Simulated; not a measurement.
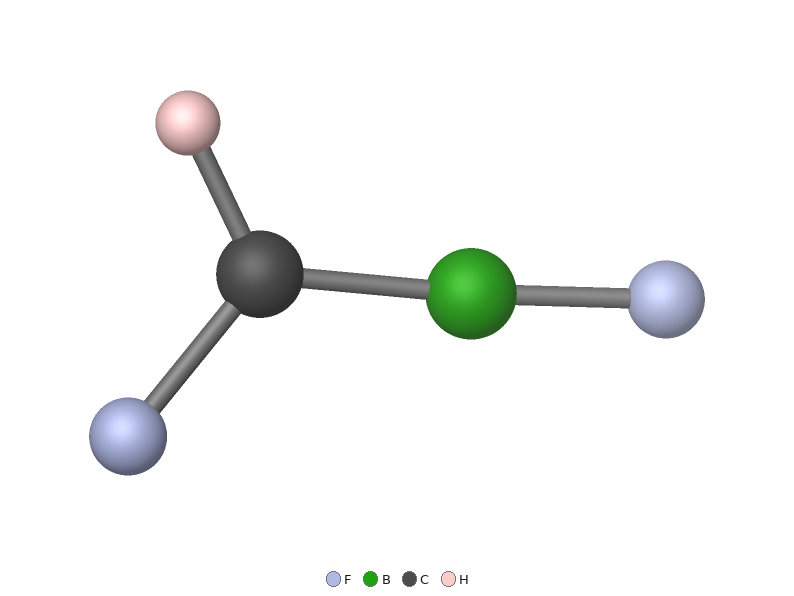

The computed structure is the end point of a PBE0-D4/def2-TZVP optimisation. No frequency run is at hand to confirm it as a minimum. Method: RKS PBE0-D4/def2-TZVPP.

Computed properties:

The species is CHBF2.
- HOMO energy (Kohn–Sham orbital): −6.37 eV
- LUMO energy (Kohn–Sham orbital): −1.65 eV
- HOMO–LUMO gap: 4.72 eV

The PBE0-D4/def2-TZVPP run behind this (5 atoms in its input) took 1 s on 2 threads of Intel Xeon Platinum 8488C. The host was shared with other jobs. The program was a development build.
